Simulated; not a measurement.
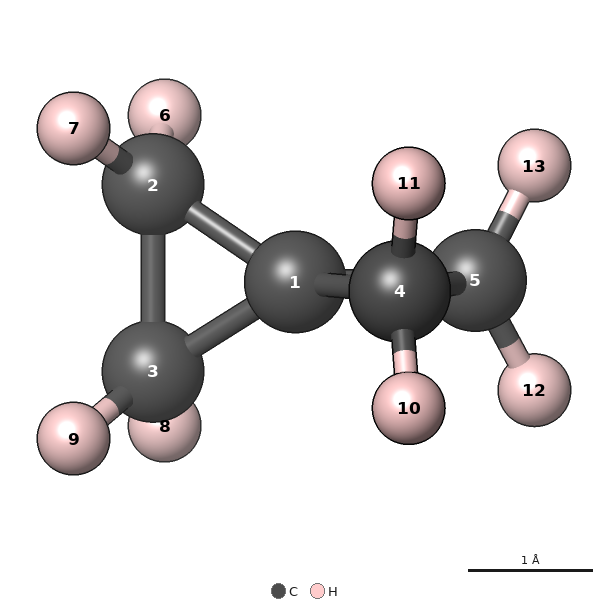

Figure made from data computed with an electronic-structure code.

State: charge +1, doublet. Geometry: the geometry of the neutral molecule.

Question: What is the dihedral angle C3–C1–C5–C4?

Answer: 131° in size, that is anticlinal.

A run of the PBE-D4/def2-TZVPP calculation behind this (13 atoms in its input) took 19 s of wall time on 2 threads of AMD EPYC 7R13. The host was shared with other jobs. The program was a development build.
